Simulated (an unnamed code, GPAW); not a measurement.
## STM contrast on 1T-VBrI bilayer, AA

Wanted: filled- and empty-state images of 1T-VBrI bilayer, AA, with its work function.

Method: unnamed-code plane waves; layer without images along its normal, relaxation of atoms and in-plane cell, with D3(BJ) dispersion, in the first sound run; inputs show where later runs differ, in GPAW 26.7.0 and the unnamed code.

## 1. The structure

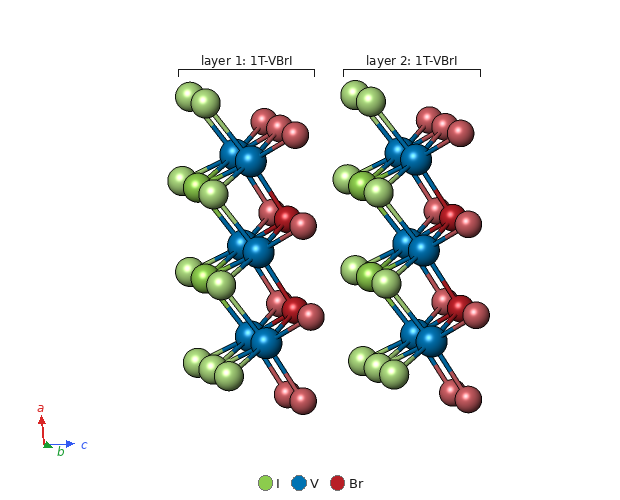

The starting structure, seen from the side, with the c axis across the page (iodine green, vanadium blue, bromine red). 2×1×1 cells are drawn. Some periodic images of atoms are drawn too.

The cell holds 6 atoms: 2 I, 2 V and 2 Br. Its edges and angles: a = 3.908 Å, b = 3.908 Å, c = 27.646 Å, α = 90.0°, β = 90.0°, γ = 120.0°. Regions: layer 1: 1T-VBrI, 3 atoms (1 I, 1 V and 1 Br); layer 2: 1T-VBrI, 3 atoms (1 I, 1 V and 1 Br). Vacuum lies along c.

## 2. Relaxation

The atoms are relaxed first, since the surface dipole, and with it the work function, follows the positions of the outer layers.

Input file input.yaml:

```yaml
crystal:
  lattice:
    - [3.9076655, 0.0, 0.0]
    - [-1.95383275, 3.3841375925, 0.0]
    - [0.0, 0.0, 27.6457621734]
  atoms:
    - { symbol: I, position: [0.6666666667, 0.3333333333, 0.3255471831] }
    - { symbol: V, position: [0.0, 0.0, 0.3893337822], spin: 1.0 }
    - { symbol: Br, position: [0.3333333333, 0.6666666667, 0.4412206475] }
    - { symbol: I, position: [0.6666666667, 0.3333333333, 0.5587793525] }
    - { symbol: V, position: [0.0, 0.0, 0.6225659516], spin: -1.0 }
    - { symbol: Br, position: [0.3333333333, 0.6666666667, 0.6744528169] }
  periodic: [true, true, false]
magnetization:
  spin_polarized: true
kpoints:
  mp_grid: { grid: [9, 9, 1] }
hamiltonian:
  xc: pbe
  dispersion: d3bj
scf:
  occupations: { method: fermi_dirac, width: 0.05 }
relax:
  f_tol: 0.01
  max_steps: 90
  cell: {}
```

On the command line:

```
> dft run input.yaml --threads 4 --pin off --max-ram 8192MiB --backend cpu --events-out ev --progress --plain --runs-dir out
```

Numbers of over 12 decimals in the logs are rounded to 6 here.

The log of the run:

```text
Warning: crystal.periodic: the lattice vector that does not repeat stood 0.000° off the slab's normal, 27.646 Å along it as the deck builds it. The run solves the slab on a vector along the normal, 43.092 Å long, with every atom where it was (on the deck's vector they left 18.00 Å outside them, and the widest stretch free of ions among them is 3.25 Å). A fractional position that the run reports is one of the run's ce [...]
crystal.periodic: the lattice vector that does not repeat stood 0.000° off the slab's normal, 27.646 Å along it as the deck builds it. The run solves the slab on a vector along the normal, 43.092 Å long, with every atom where it was (on the deck's vector they left 18.00 Å outside them, and the widest stretch free of ions among them is 3.25 Å). A fractional position that the run reports is one of the run's cell, which [...]
Engine: dft, x86_64-unknown-linux-gnu
Pseudopotentials: kind: paw
Pseudopotential: I, paw, valence charge 17, recommended cutoff 420 eV (normal), I.paw
Pseudopotential: V, paw, valence charge 13, recommended cutoff 420 eV (normal), V.paw
Pseudopotential: Br, paw, valence charge 7, recommended cutoff 420 eV (normal), Br.paw
Functional definition: PBE
  parameter kappa = 0.804
  parameter beta = 0.066725
  exchange = pbe_x(kappa = kappa, mu = beta*pi^2/3)
  correlation = pbe_c(beta = beta)
Crystal: 6 atoms, lattice volume = 569.846 Å³
Basis set: ecut = 420 eV, 11269 PW (Γ), exchange–correlation on 54×54×600 points (8 copies of the dense FFT grid, shifted against one another)
Bands: 46, of which v1, the nominal top of the filled ones, is band 37 counted from 1 (36 counted from 0)
Symmetry: 6 space group operations
Space group: P3m1 (ITA 156), of the structure as read, at distance tolerance 8.3e-5 Å
Magnetic group: BNS 156.49 (UNI 1279), of the structure as read, at distance tolerance 8.3e-5 Å
k-points: 12 of 81 (time reversal used)
Non-local potential: I, projectors of the file, l = 0: 2, l = 1: 2, l = 2: 2, l = 3: 2
Non-local potential: V, projectors of the file, l = 0: 3, l = 1: 2, l = 2: 3, l = 3: 1
Non-local potential: Br, projectors of the file, l = 0: 2, l = 1: 2, l = 2: 2
PAW form: soft (Blöchl's): semilocal exchange-correlation on the pseudo side does not see the compensation charge
PAW one-centre angular grid: I, 590 points (default); XC on 64 Gauss nodes
PAW one-centre angular grid: V, 590 points (default); XC on 64 Gauss nodes
PAW one-centre angular grid: Br, 110 points (default); XC on 64 Gauss nodes
Initial density: superposition of atomic densities (neutral atoms: chi_scale 0, normalization atom)
Starting moments: Σ|m| = 2 μB on 2 of 6 sites
Starting magnetic order: compensated ferrimagnet; no operation exchanges its spin sublattices
Initial wavefunctions: pseudopotential atomic-orbital guess
Functional: x = pbe(κ = 0.804, μ = 0.219515), c = pbe(β = 0.066725)
iter 1 solved again at ethr=2.03e-3 eV; its pass at ethr=3.10e-3 eV (dr2=1.50e0 eV) is discarded
SCF iter   1: F=—  HF=-26419.279230 eV  |F-HF|=—  |Δ(HF+E_count)|=         —  Δρ=1.09e-2 (↑1.09e-2 ↓1.08e-2)  dr2=1.52e0  dr2_m=2.76e-1  M=0.013 μB ∫|m|=2.718 μB  β_m=0.30  ethr=2.03e-3  ⟨swp⟩=1.2  Hψ=8309  notcnv=0
Mixer restart at iter 1: flushing history
preconditioner: auto → LDOS  [metal: Δε(μ)=0.010 eV  Ē_g=6.367 eV  σ=0.050 eV  W_gap=0.05  n_scr=68 (ndim 8)  ℏωp=9.1 eV  f_vac=0.689  D(μ)=15.24/eV (n_scr^D=132)]
spin=Collinear: LDOS preconditioning applied to the charge; magnetization (m = ρ↑ − ρ↓) channel mixes plain (no charge-response kernel on spin).
SCF iter   2: F=—  HF=-26419.915441 eV  |F-HF|=—  |Δ(HF+E_count)|=   6.36e-1  Δρ=9.20e-3 (↑9.19e-3 ↓9.20e-3)  dr2=4.62e-1  dr2_m=2.93e-1  M=-0.003 μB ∫|m|=3.074 μB  β_m=0.65  ethr=2.03e-3  ⟨swp⟩=3.3  Hψ=1587  notcnv=0
SCF iter   3: F=—  HF=-26420.944195 eV  |F-HF|=—  |Δ(HF+E_count)|=    1.03e0  Δρ=1.06e-2 (↑1.06e-2 ↓1.06e-2)  dr2=2.04e-2  dr2_m=5.85e-1  M=-0.026 μB ∫|m|=4.721 μB  β_m=0.82  ethr=6.24e-4  ⟨swp⟩=5.0  Hψ=2684  notcnv=0
SCF iter   4: F=—  HF=-26422.923265 eV  |F-HF|=—  |Δ(HF+E_count)|=         —  Δρ=1.85e-2 (↑1.84e-2 ↓1.85e-2)  dr2=5.03e-2  dr2_m=1.76e0  M=0.000 μB ∫|m|=6.127 μB  β_m=1.00  ethr=2.75e-5  ⟨swp⟩=3.5  Hψ=2480  notcnv=0  κ⁻¹=7.2e-3(r=2)
SCF iter   5: F=—  HF=-26422.858792 eV  |F-HF|=—  |Δ(HF+E_count)|=   6.45e-2  Δρ=2.26e-2 (↑2.15e-2 ↓2.26e-2)  dr2=3.28e-1  dr2_m=2.51e0  M=0.001 μB ∫|m|=6.177 μB  β_m=0.82  ethr=6.76e-5  ⟨swp⟩=5.6  Hψ=3083  notcnv=0  defer=10
SCF iter   6: F=—  HF=-26422.517221 eV  |F-HF|=—  |Δ(HF+E_count)|=   3.42e-1  Δρ=9.15e-3 (↑9.15e-3 ↓8.37e-3)  dr2=1.65e-1  dr2_m=3.91e-1  M=0.000 μB ∫|m|=6.278 μB  β_m=0.91  ethr=6.76e-5  ⟨swp⟩=4.8  Hψ=3143  notcnv=0  defer=38
SCF iter   7: F=—  HF=-26422.749880 eV  |F-HF|=—  |Δ(HF+E_count)|=   2.33e-1  Δρ=6.55e-3 (↑6.55e-3 ↓5.17e-3)  dr2=1.27e0  dr2_m=1.01e-1  M=0.000 μB ∫|m|=6.382 μB  β_m=0.65  ethr=6.76e-5  ⟨swp⟩=5.5  Hψ=3744  notcnv=0  defer=39
SCF iter   8: F=—  HF=-26422.473769 eV  |F-HF|=—  |Δ(HF+E_count)|=   2.76e-1  Δρ=1.34e-3 (↑1.14e-3 ↓1.34e-3)  dr2=1.75e-2  dr2_m=7.30e-3  M=0.000 μB ∫|m|=6.347 μB  β_m=0.51  ethr=6.76e-5  ⟨swp⟩=4.9  Hψ=3194  notcnv=0  defer=39
SCF iter   9: F=—  HF=-26422.468501 eV  |F-HF|=—  |Δ(HF+E_count)|=   5.27e-3  Δρ=2.82e-4 (↑2.55e-4 ↓2.82e-4)  dr2=3.82e-4  dr2_m=3.35e-4  M=0.000 μB ∫|m|=6.343 μB  β_m=0.56  ethr=2.37e-5  ⟨swp⟩=3.0  Hψ=1924  notcnv=0  defer=39
SCF iter  10: F=—  HF=-26422.468531 eV  |F-HF|=—  |Δ(HF+E_count)|=   2.94e-5  Δρ=1.07e-4 (↑1.04e-4 ↓1.07e-4)  dr2=1.94e-4  dr2_m=5.01e-5  M=0.000 μB ∫|m|=6.346 μB  β_m=0.57  ethr=5.16e-7  ⟨swp⟩=3.3  Hψ=2271  notcnv=0  defer=40
SCF iter  11: F=—  HF=-26422.468605 eV  |F-HF|=—  |Δ(HF+E_count)|=   7.47e-5  Δρ=7.82e-5 (↑7.82e-5 ↓6.84e-5)  dr2=3.23e-5  dr2_m=2.59e-5  M=0.000 μB ∫|m|=6.350 μB  β_m=0.55  ethr=2.62e-7  ⟨swp⟩=2.6  Hψ=1631  notcnv=0  defer=40
SCF iter  12: F=—  HF=-26422.468639 eV  |F-HF|=—  |Δ(HF+E_count)|=   3.38e-5  Δρ=2.15e-5 (↑2.15e-5 ↓1.81e-5)  dr2=2.83e-6  dr2_m=1.92e-6  M=0.000 μB ∫|m|=6.352 μB  β_m=0.60  ethr=4.36e-8  ⟨swp⟩=3.1  Hψ=2136  notcnv=0  defer=40
SCF iter  13: F=—  HF=-26422.468643 eV  |F-HF|=—  |Δ(HF+E_count)|=   3.91e-6  Δρ=5.24e-6 (↑5.24e-6 ↓5.23e-6)  dr2=8.68e-7  dr2_m=1.13e-7  M=0.000 μB ∫|m|=6.353 μB  β_m=0.66  ethr=3.83e-9  ⟨swp⟩=3.1  Hψ=2281  notcnv=0  defer=40
SCF iter  14: F=—  HF=-26422.468643 eV  |F-HF|=—  |Δ(HF+E_count)|=   2.62e-7  Δρ=3.10e-6 (↑3.10e-6 ↓2.78e-6)  dr2=4.58e-7  dr2_m=2.65e-8  M=0.000 μB ∫|m|=6.353 μB  β_m=0.63  ethr=1.17e-9  ⟨swp⟩=2.8  Hψ=1835  notcnv=0  defer=40
[...]
SCF 3 converged in 8 iterations: F = -26422.549883 eV  dr2 = 2.50e-7
relax step   3: F+E_penalty+E_count = -26422.54988342 eV  Δ(F+E_penalty+E_count) = -6.290e-2 eV  max|allowed force component| = 1.078e-1 eV/Å  Δτ_max = 0.1743 Å  P = -0.045 N/m  Ω = 572.991 Å³  energy of the carried Pulay correction = -1.406e-4 eV  fix = [c, alpha, beta]  reactions: c -0.000 N/m  (8 SCF iters, dr2 threshold 6.00e-7 eV, accepted)
[...]
relax step   4: F+E_penalty+E_count = -26422.55084205 eV  Δ(F+E_penalty+E_count) = -9.586e-4 eV  max|allowed force component| = 5.951e-2 eV/Å  Δτ_max = 0.0067 Å  P = +0.025 N/m  Ω = 572.940 Å³  energy of the carried Pulay correction = -1.384e-4 eV  fix = [c, alpha, beta]  reactions: c +0.000 N/m  (5 SCF iters, dr2 threshold 6.00e-7 eV, accepted)
[...]
relax step   5: F+E_penalty+E_count = -26422.55124609 eV  Δ(F+E_penalty+E_count) = -4.040e-4 eV  max|allowed force component| = 1.163e-3 eV/Å  Δτ_max = 0.0060 Å  P = +0.022 N/m  Ω = 572.987 Å³  energy of the carried Pulay correction = -1.404e-4 eV  fix = [c, alpha, beta]  reactions: c +0.000 N/m  (5 SCF iters, dr2 threshold 2.21e-7 eV, accepted)
Initial wavefunctions: pseudopotential atomic-orbital guess (no wavefunctions were taken with the density)
iter 1 solved again at ethr=1.06e-6 eV; its pass at ethr=3.10e-3 eV (dr2=7.86e-4 eV) is discarded
SCF iter   1: F=—  HF=-26422.547631 eV  |F-HF|=—  |Δ(HF+E_count)|=         —  Δρ=4.37e-5 (↑4.37e-5 ↓4.31e-5)  dr2=1.07e-6  dr2_m=1.01e-7  M=0.000 μB ∫|m|=6.355 μB  β_m=0.65  ethr=1.06e-6  ⟨swp⟩=5.0  Hψ=10821  notcnv=0
eigensolver tolerance schedule: the retry pair's looser diagonalisation over-reported the residual by 735.16 of it (diagonalisation noise at 0.34 of the residual, at the tolerance the schedule requests for it); recorded, not acted on — ethr = c·dr2/N_el stays at c = 1.0e-1
preconditioner: auto → Resta (q_TF=auto, 1.940 Å⁻¹)  ε∞=2.3  [insulator: Δε(μ)=0.874 eV  Ē_g=8.278 eV  σ=0.050 eV  W_gap=1.00  n_scr=68 (ndim 8)  ℏωp=9.6 eV  f_vac=0.699  D(μ)=0.00/eV (n_scr^D=0)  ε∞_Penn≈2.3  vacuum switching on, ρ_ref=5.0e-3 e/Å³]
spin=Collinear: Resta preconditioning applied to the charge; magnetization (m = ρ↑ − ρ↓) channel mixes plain (no charge-response kernel on spin).
SCF iter   2: F=—  HF=-26422.550574 eV  |F-HF|=—  |Δ(HF+E_count)|=   2.94e-3  Δρ=1.55e-5 (↑1.55e-5 ↓1.53e-5)  dr2=1.88e-7  dr2_m=1.77e-8  M=0.000 μB ∫|m|=6.355 μB  β_m=0.57  ethr=1.44e-9  ⟨swp⟩=4.7  Hψ=3298  notcnv=0
SCF iter   3: F=—  HF=-26422.551175 eV  |F-HF|=—  |Δ(HF+E_count)|=   6.01e-4  Δρ=6.18e-6 (↑6.18e-6 ↓6.11e-6)  dr2=3.93e-8  dr2_m=4.04e-9  M=0.000 μB ∫|m|=6.355 μB  β_m=0.61  ethr=2.54e-10  ⟨swp⟩=3.2  Hψ=2106  notcnv=0
SCF iter   4: F=—  HF=-26422.551395 eV  |F-HF|=—  |Δ(HF+E_count)|=   2.20e-4  Δρ=4.42e-7 (↑4.21e-7 ↓4.42e-7)  dr2=3.42e-9  dr2_m=2.78e-10  M=0.000 μB ∫|m|=6.355 μB  β_m=0.61  ethr=5.31e-11  ⟨swp⟩=3.7  Hψ=2048  notcnv=0
SCF iter   5: F=—  HF=-26422.551398 eV  |F-HF|=—  |Δ(HF+E_count)|=   2.64e-6  Δρ=1.65e-7 (↑1.63e-7 ↓1.65e-7)  dr2=4.77e-10  dr2_m=9.04e-11  M=0.000 μB ∫|m|=6.355 μB  β_m=0.66  ethr=4.63e-12  ⟨swp⟩=3.3  Hψ=2150  notcnv=0
SCF iter   6: F=—  HF=-26422.551380 eV  |F-HF|=—  |Δ(HF+E_count)|=   1.79e-5  Δρ=1.20e-7 (↑1.20e-7 ↓1.05e-7)  dr2=7.52e-10  dr2_m=3.24e-11  M=0.000 μB ∫|m|=6.355 μB  β_m=0.66  ethr=1.00e-12  ⟨swp⟩=4.5  Hψ=2812  notcnv=0
SCF iter   7: F=—  HF=-26422.551380 eV  |F-HF|=—  |Δ(HF+E_count)|=   6.48e-8  Δρ=6.68e-8 (↑6.67e-8 ↓6.68e-8)  dr2=2.60e-10  dr2_m=9.62e-12  M=0.000 μB ∫|m|=6.355 μB  β_m=0.83  ethr=1.00e-12  ⟨swp⟩=2.4  Hψ=1423  notcnv=0
SCF iter   8: F=—  HF=-26422.551380 eV  |F-HF|=—  |Δ(HF+E_count)|=   6.15e-8  Δρ=3.12e-8 (↑3.12e-8 ↓2.51e-8)  dr2=9.72e-11  dr2_m=8.55e-13  M=0.000 μB ∫|m|=6.355 μB  β_m=0.74  ethr=1.00e-12  ⟨swp⟩=2.2  Hψ=1477  notcnv=0
SCF iter   9: F=—  HF=-26422.551380 eV  |F-HF|=—  |Δ(HF+E_count)|=   3.23e-9  Δρ=1.18e-8 (↑1.18e-8 ↓1.08e-8)  dr2=1.79e-11  dr2_m=6.76e-14  M=0.000 μB ∫|m|=6.355 μB  β_m=0.74  ethr=1.00e-12  ⟨swp⟩=1.6  Hψ=1239  notcnv=0
SCF iter  10: F=-26422.551380 eV  HF=-26422.551380 eV  |F-HF|=5.24e-10  |Δ(HF+E_count)|=  2.91e-11  Δρ=5.37e-9 (↑5.37e-9 ↓4.77e-9)  dr2=1.93e-12  dr2_m=1.46e-14  M=0.000 μB ∫|m|=6.355 μB  ethr=1.00e-12  ⟨swp⟩=8.0  Hψ=5112  notcnv=0
SCF 6 converged in 10 iterations: F = -26422.551380 eV  dr2 = 1.93e-12
relax step   6: F+E_penalty+E_count = -26422.55137998 eV  Δ(F+E_penalty+E_count) = -1.339e-4 eV  max|allowed force component| = 1.024e-3 eV/Å  Δτ_max = 0.0000 Å  P = +0.022 N/m  Ω = 572.987 Å³  fix = [c, alpha, beta]  reactions: c +0.000 N/m  stress off target by 2.22e-2 N/m on what of the cell is left free  SCF on the basis re-selected at this cell (its energy is not comparable with the rows above)  (10 SCF iters)
basis re-selected at this cell: Δ(F+E_penalty+E_count) = -1.339e-4 eV, ΔP = +0.000 N/m vs the last step (what re-selecting the basis moved, of the pressure what is left beyond the Pulay correction that the steps carried, after the strain that the cell walked since its last selection, with what the two solves' SCF thresholds leave and, on support functions, any second-order correction that the steps lacked; it is no m [...]
SCF converged after 10 iterations
Magnetization: 0.0001 μB (37.0001 up, 36.9999 down)
Absolute magnetization: 6.3585 μB (∫|ρ↑−ρ↓|, with the PAW one-centre terms)
Spin contamination: 3.0440 ħ² per cell (⟨S²⟩ above its minimum at these occupations)
Per-site moments (μB) at R_I (Å): [(-0.031250, 1.153078), (2.543571, 1.094366), (-0.013606, 1.094366), (0.030840, 1.150413), (-2.549643, 1.097812), (0.014107, 1.097812)]
Free energy (F): -26422.551380 eV
Harris-Foulkes:  -26422.551380 eV  (|F-HF|=5.24e-10)
Internal energy: -26422.551313 eV  (E = F + TS)
E sigma→0 (E₀):  -26422.551346 eV
Entropy (-TS):   -0.000067 eV (-0.011 meV/atom)
Fermi energy:    -3.839317 eV
--- Per-component energies (eV) ---
  E_band       = -2159.607158
  E_kinetic    = 1314.613683
  E_local      = -263597.421276  (includes V_loc(G=0)·N_el)
  E_nonlocal   = -117.214952
  E_hartree    = 131148.817557
  E_xc         = -1042.404814
  E_vxc        = -790.218496  (∫ρ·V_xc dr)
  E_paw        = -16361.743192  (= ΣΔE_a)
  E_vpaw       = -1267.001410  (= ΣTr[D̂ρ^β])
  E_aug_tail   = 0.000529  (compensation charges beyond the density's cutoff)
  E_ewald      = 122234.576684
  E_disp       = -1.775531  (pairwise vdW)
  E_smearing   = -0.000067  (= −TS)
  E_closure    = -0.000000  (closes the sum)
  Σ components = -26422.551380   (vs F -26422.551380, Δ=0.00e0)
--- Forces (eV/Å), atoms counted from 1 ---
  atom   1  I      0.00000000     0.00000000    -0.00010281
  atom   2  V      0.00000000    -0.00000000    -0.00012154
  atom   3  Br     0.00000000     0.00000000     0.00020840
  atom   4  I     -0.00000000     0.00000000     0.00057030
  atom   5  V      0.00000000    -0.00000000     0.00046960
  atom   6  Br     0.00000000    -0.00000000    -0.00102407
  max |Σ_I F_I| component: 1.22e-7 eV/Å
--- 2D stress c σ (N/m, compression-positive) ---
        0.022199       0.000000       0.000000
        0.000000       0.022199      -0.000000
        0.000000      -0.000000       0.000000
  P = ½ c Tr σ = 0.0222 N/m
--- Relaxed structure (5 steps of the walk, 5 accepted, 1 SCFs on fresh bases) ---
  F+E_penalty+E_count = -26422.55137998 eV   max|allowed force component| = 1.024e-3 eV/Å   (the final SCF, on the basis selected at the relaxed cell)
  cell:  # Å, volume = 572.9866 Å³
    - [3.918420, 0, 0]
    - [-1.959210, 3.393451, 0]
    - [0, 0, 43.091524]
  atoms:
    - { symbol: I, position: [0.666667, 0.333333, 0.212798] }
    - { symbol: V, position: [-1.319834016851948e-18, 5.279336067407796e-19, 0.250901] }
    - { symbol: Br, position: [0.333333, 0.666667, 0.283060] }
    - { symbol: I, position: [0.666667, 0.333333, 0.359110] }
    - { symbol: V, position: [2.8932197433954575e-18, -1.1572878973581813e-18, 0.396957] }
    - { symbol: Br, position: [0.333333, 0.666667, 0.429486] }
```

The job ended after 68 s (4 threads of Intel Xeon Platinum 8488C (Sapphire Rapids), shared host; peak memory 1.4 GiB; 4.3 min of CPU time).

Step by step:

| step | energy less that of the first step (eV) | largest force component (eV/Å) | volume (Å³) |
| --- | --- | --- | --- |
| 1 | 0.0000 | 0.5923 | 569.85 |
| 2 | -0.0183 | 0.5247 | 577.64 |
| 3 | -0.0812 | 0.1078 | 572.99 |
| 4 | -0.0822 | 0.0595 | 572.94 |
| 5 | -0.0826 | 0.0012 | 572.99 |
| 6* | -0.0827 | 0.0010 | 572.99 |

Relaxation steps marked * repeat the geometry before them on a plane-wave basis chosen anew for their cell, so energy and pressure can jump there.

Forces are held to the 6 operations that the run works with; a distortion that breaks them can't arise in this run.

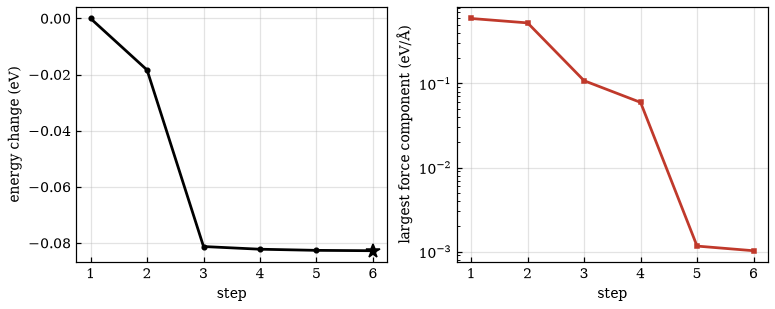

Energy and largest force along the relaxation. Stars mark steps on a basis chosen anew.

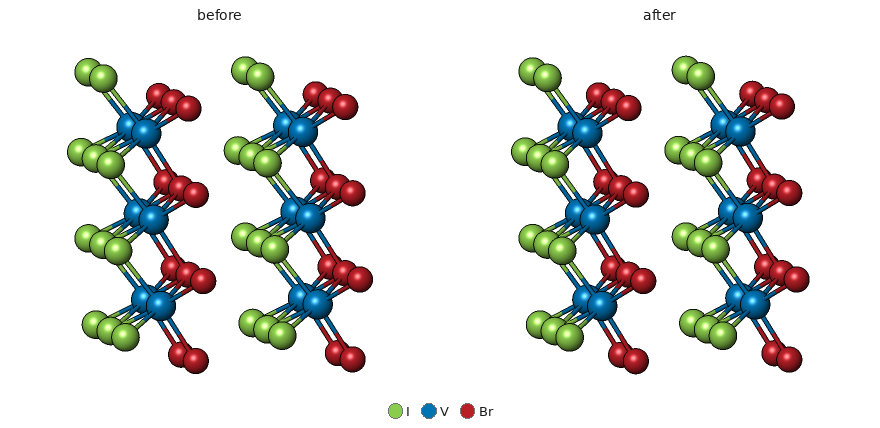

Before and after, at one scale.

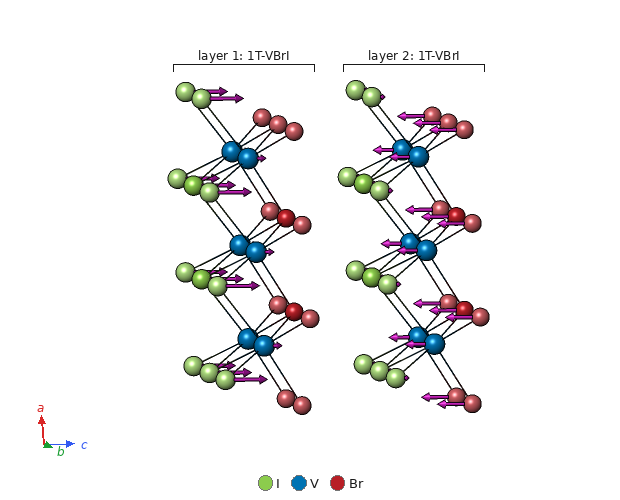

Displacements in the relaxation, exaggerated, measured against the changing cell; the longest in the cell stands for 0.17 Å. 2×1×1 cells are drawn. Some periodic images of atoms are drawn too.

| cell as run | before | after | change |
| --- | --- | --- | --- |
| a (Å) | 3.908 | 3.918 | +0.3 % |
| b (Å) | 3.908 | 3.918 | +0.3 % |

The atoms that moved most (Å, along periodic axes as changes of fractional coordinates times the final cell, across vacuum about the mean position):

| atom | dx | dy | dz | length |
| --- | --- | --- | --- | --- |
| I1 | 0.000 | 0.000 | 0.170 | 0.170 |
| Br6 | 0.000 | 0.000 | -0.139 | 0.139 |
| V5 | 0.000 | 0.000 | -0.106 | 0.106 |
| V2 | 0.000 | 0.000 | 0.048 | 0.048 |
| I4 | 0.000 | 0.000 | 0.027 | 0.027 |

Final coordinates:

```xyz
6
Lattice="3.9184 0.0000 0.0000 -1.9592 3.3935 0.0000 0.0000 0.0000 43.0915" Properties=species:S:1:pos:R:3
I     1.9592    1.1312    9.1698
V     0.0000    0.0000   10.8117
Br    0.0000    2.2623   12.1975
I     1.9592    1.1312   15.4746
V     0.0000    0.0000   17.1055
Br    0.0000    2.2623   18.5072
```

This step gave:

```yaml
free_energy: -26422.5514 eV
gap_by_band_count: 0.8740 eV
absolute_magnetization: 6.359 μB
site_moments: -0.03125, 2.544, -0.01361, 0.03084, -2.550, 0.01411 μB
symmetry_operations: 6
```

Site moment by atom:

| atom | site moment (μB) |
| --- | --- |
| I1 | -0.03 |
| V2 | 2.54 |
| Br3 | -0.01 |
| I4 | 0.03 |
| V5 | -2.55 |
| Br6 | 0.01 |

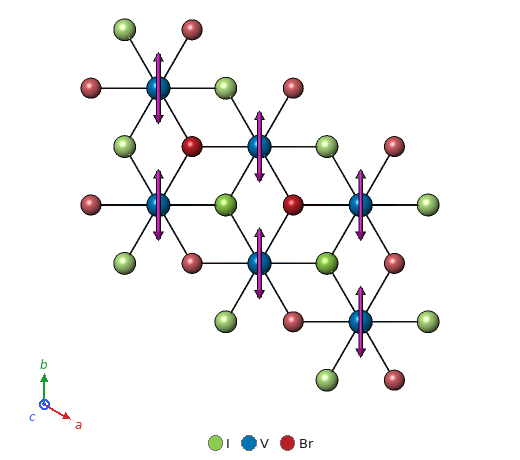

Site moment as arrows, the longest 2.55 μB. Up and down stand for the sign. Arrows give size and sign along the axis of quantisation, drawn up and down the page. The two directions have two colours. 2×1×1 cells are drawn. Some periodic images of atoms are drawn too.

The relaxation lowered the energy of the cell by 0.0827 eV.

(Continued in part 2 of 3.)

[Logs are printed without paths, hosts, clocks, repeated set-up lines and the standing remarks that a program may print on its own settings, such as how far it seeks lower states.]

[Hosts, paths, dates, database ids (printed as entryN), source tags and the programs' standing remarks are cut or masked in the printed files.]
